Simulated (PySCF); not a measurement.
C7H12O2S

```yaml
atoms:
  - { symbol: C, position_ang: [2.8001, 0.1732, -0.3011] }
  - { symbol: C, position_ang: [1.5176, 0.1959, -1.1252] }
  - { symbol: C, position_ang: [0.2757, 0.3191, -0.2421] }
  - { symbol: C, position_ang: [-0.0053, -0.9502, 0.5821] }
  - { symbol: C, position_ang: [-1.3628, -1.4236, 0.0418] }
  - { symbol: O, position_ang: [-1.4776, -0.8753, -1.2354] }
  - { symbol: C, position_ang: [-1.0097, 0.4411, -1.0958] }
  - { symbol: O, position_ang: [-1.9950, 1.2676, -0.5239] }
  - { symbol: C, position_ang: [-2.3350, 0.9720, 0.7921] }
  - { symbol: S, position_ang: [-2.7565, -0.7942, 1.0681] }
  - { symbol: H, position_ang: [2.8788, 1.0751, 0.3021] }
  - { symbol: H, position_ang: [2.8259, -0.6854, 0.3654] }
  - { symbol: H, position_ang: [3.6665, 0.1222, -0.9553] }
  - { symbol: H, position_ang: [1.5485, 1.0483, -1.8076] }
  - { symbol: H, position_ang: [1.4413, -0.7118, -1.7279] }
  - { symbol: H, position_ang: [0.3808, 1.2073, 0.3861] }
  - { symbol: H, position_ang: [0.7449, -1.7161, 0.3880] }
  - { symbol: H, position_ang: [-0.0476, -0.7674, 1.6541] }
  - { symbol: H, position_ang: [-1.4897, -2.5032, -0.0150] }
  - { symbol: H, position_ang: [-0.8469, 0.8502, -2.0957] }
  - { symbol: H, position_ang: [-3.2307, 1.5462, 1.0272] }
  - { symbol: H, position_ang: [-1.5338, 1.2285, 1.4964] }
```

Geometry: GFN2-xTB.

The calculation used PySCF 2.14.0, PBE0/pcSseg-1, SCF density, gas phase, non-relativistic.

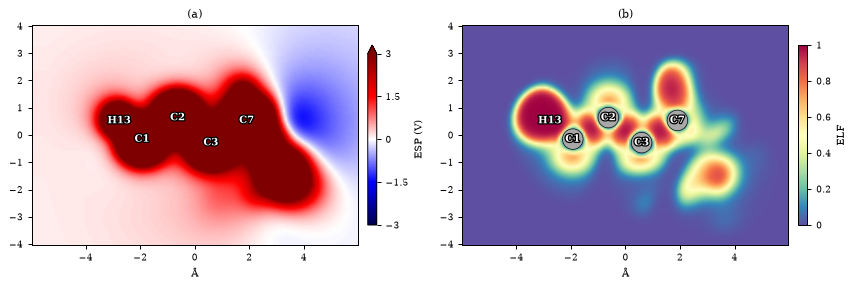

Figure 1. (a) molecular electrostatic potential; (b) ELF on the plane of atoms C2, C1 and H13. Grey discs cover the atomic cores in the ELF map.

Describe what can be read from this map.

Answer. Atoms in the plane: C and H.
C–C (1.52 Å): the ELF peaks at about 0.95 between the atoms: a covalent bond.
C–H (1.09 Å): the ELF climbs to about 1 towards the hydrogen, as it does in any bond to H: a covalent bond by its length.
In this plane, outside the dense part of the molecule, the potential is most negative (−1.4 V) near O8, which lies off the plane.

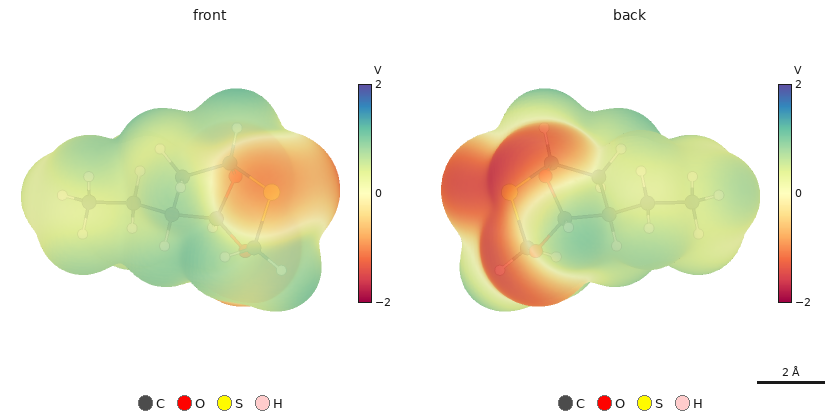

Figure 2. The electrostatic potential painted on the density surface at 0.002 e/bohr³, seen from the front and from behind; red is negative and blue positive.

Where is the surface potential most negative and most positive?

Answer. The most negative region (about −1.6 V, or −37 kcal/mol for a unit charge) lies over O6, the most positive (about +1.0 V, or +23 kcal/mol for a unit charge) over H19, H21 and H22. O6 is a likely acceptor of a hydrogen bond.

The PBE0/pcSseg-1 NMR shielding run behind this (22 atoms in its input) took 64 s of wall time on one thread of Arm Neoverse V1, with a peak memory of 1 GiB. The host was shared with other jobs, which can slow a run.
